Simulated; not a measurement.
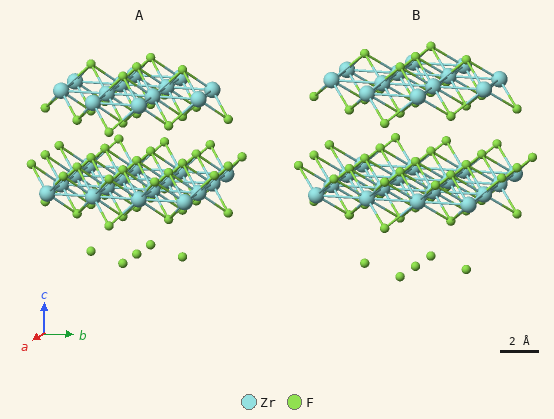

Two geometries of a crystal of ZrF$_{2}$ (a generated structure, set up in P4/mmm) (coarse preliminary run), drawn at one scale. One is the start of a relaxation, the other its converged end. A ball-and-stick model of the atoms within 5.8 Å of the atom that moves most (axes of the cell of the calculation), seen slightly off an axis.

These are results of an electronic-structure code, DFT PBE, scalar-relativistic, plane waves, PAW, not measurements. Set-up: plane-wave cutoff 420 eV; k-point mesh 6 × 6 × 4; occupations gaussian; smearing width 0.1 eV; no spin polarisation; cell and atoms relaxed; force threshold 0.04 eV/Å; at most 70 steps.

Question: Which of the two is the end point?

Answer: Structure B is the relaxed one. After 8 accepted moves (11 points after the start) the energy has fallen by 1.206 eV per cell of the calculation. The largest force component goes from 0.86 to 0.0042 eV/Å. Pressure: 44.07 GPa at the start and 0.12 GPa at the end. The SCF was repeated 3 times at an unchanged geometry on a basis and grid sized afresh for the cell, which shifted the energy by 0.125 eV per cell of the calculation at most. The largest moves relative to the cell, 0.17 Å, are those of F atoms. Zr stays in place. The volume changes by +38.1 %, with a = b 2.570 → 2.853 Å (+11.0 %), c 5.141 → 5.761 Å (+12.1 %). Among the contacts that change: Zr–Zr 2.570 → 2.853 Å, F–Zr 2.226 → 2.383 Å. Bond angles that change, for instance: Zr–F–Zr 109.5° → 115.7°, Zr–F–Zr 70.5° → 73.5°. The space group stays P4/mmm (No. 123).

Limits of the set-up: the k-point mesh may be coarse for a cell with partly filled bands.

Run time: the PBE cell relaxation behind this (3 atoms in its input) took 19 s on one thread of Arm Neoverse V1, with a peak memory of 0.31 GiB. Launch command: `dft run input.yaml --threads 1 --pin off --max-ram 2048MiB --backend cpu --events-out ev --progress --plain --runs-dir out`. The host was shared, and the program was a development build.
